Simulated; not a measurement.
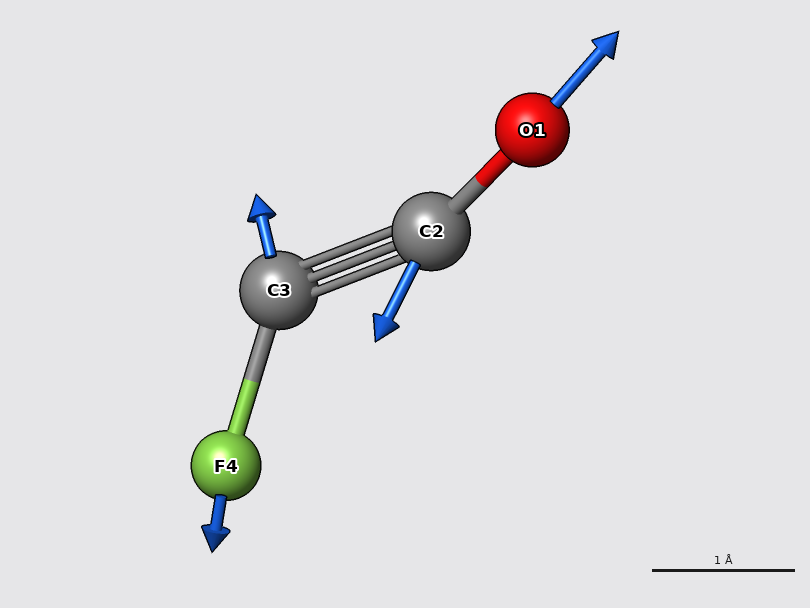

Arrows show the forces on the atoms, 1 Å of arrow for 1 eV/Å; forces under a tenth of the largest aren't drawn. Charge 0, doublet. Level of theory: r2SCAN-D4/def2-TZVPP.

Along which bond is the force strongest?

Answer. O1–C2, now 1.160 Å: the forces push its atoms apart, so a first step downhill lengthens it.

List the force components in the frame of the picture (x right, y up, z towards the viewer), in eV/Å.

```tsv
atom	Fx	Fy	Fz
O1	0.46	0.53	0.10
C2	−0.29	−0.57	0.15
C3	−0.11	0.45	−0.13
F4	−0.07	−0.41	−0.12
```

Timing: the run behind this (4 atoms in its input) needed 4.6 s (wall time) on 2 threads (processor not recorded). The program was a development build.
